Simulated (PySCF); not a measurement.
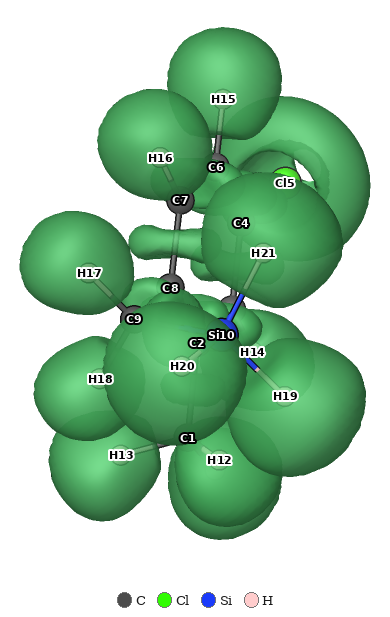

Figure 1: C$_{8}$H$_{11}$ClSi. Isosurface of the electron localisation function at 0.8 (green), seen at an oblique angle. Only the valence region is drawn (cores and ρ < 0.01 e/Å³ removed).

Geometry: GFN2-xTB.

These are results of PBE0/pcSseg-1, SCF density, gas phase, non-relativistic in PySCF 2.14.0, not measurements.

Input file:

```
{"job": {"kind": "nmr", "xc": "PBE0", "basis": "pcSseg-1"}, "charge": 0, "multiplicity": 1}
C     -0.013431     1.547821    -1.624315
C      0.635664     0.645810    -0.618441
C      1.985702     0.348005    -0.741794
C      2.611057    -0.480179     0.172955
Cl     4.295881    -0.838527    -0.012887
C      1.904539    -1.023587     1.230846
C      0.562214    -0.721105     1.355462
C     -0.090513     0.108140     0.449899
C     -1.549968     0.365018     0.622223
Si    -2.588659    -0.980800    -0.254426
H      0.691087     1.815702    -2.407004
H     -0.873776     1.061711    -2.080545
H     -0.360199     2.465987    -1.149805
H      2.557148     0.761264    -1.559113
H      2.394468    -1.669651     1.941887
H      0.002675    -1.139711     2.180015
H     -1.796599     0.347544     1.684801
H     -1.819344     1.350558     0.246015
H     -2.288282    -1.002598    -1.686551
H     -4.002958    -0.663162    -0.048972
H     -2.265627    -2.281298     0.330372
```

Launched as:

```sh
OMP_NUM_THREADS=1 python probes_run.py task.json out
```

Identify the bonds, lone pairs and shells in this picture.

Answer. The surface consists of eight regions between bonded C–C atoms (shared pairs), one region between bonded C–Cl atoms (shared pairs), one region between bonded C–Si atoms (shared pairs), eleven regions around hydrogen nuclei and one ring or bowl of non-bonding electrons around Cl.

Values along some short contacts:
C–C (1.38 Å): the ELF peaks at about 0.95 between the atoms; a covalent bond. C–Cl (1.73 Å): the ELF peaks at about 0.90 between the atoms: a covalent bond.

Time and hardware: the PBE0/pcSseg-1 NMR shielding run behind this (21 atoms in its input) took 2.1 min on one thread of Arm Neoverse N1, with a peak memory of 1.1 GiB. The host was shared with other jobs, which can slow a run.
